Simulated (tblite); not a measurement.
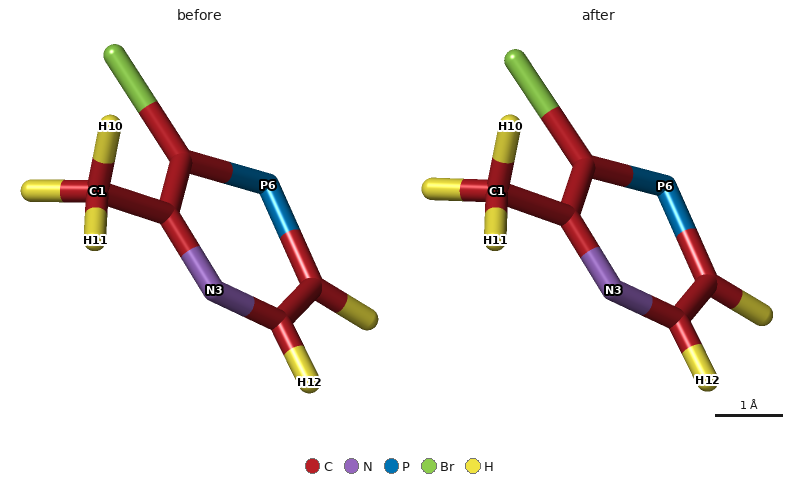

The structure of C₅H₅BrNP before (left) and after (right) a relaxation, at one scale.

A stick model, seen from a free direction.

The calculation used tblite 0.8.0, GFN2-xTB geometry optimisation, gas phase. 

> What changed between the two?

The atom that moves furthest after the best rigid fit is a C atom (0.10 Å). By element the largest moves are C 0.10 Å, H 0.09 Å, Br 0.09 Å, P 0.07 Å, N 0.02 Å. Among the contacts that change: C–P 1.847 → 1.741 Å, C–N 1.385 → 1.323 Å, C–N 1.354 → 1.320 Å, Br–C 1.901 → 1.920 Å. Among the angles between lasting bonds that change: C–C–P 122.3° → 126.2°, C–C–Br 122.8° → 119.1°, N–C–C 126.6° → 123.0°. After 23 geometry steps the energy has fallen by 10.6 kcal/mol.
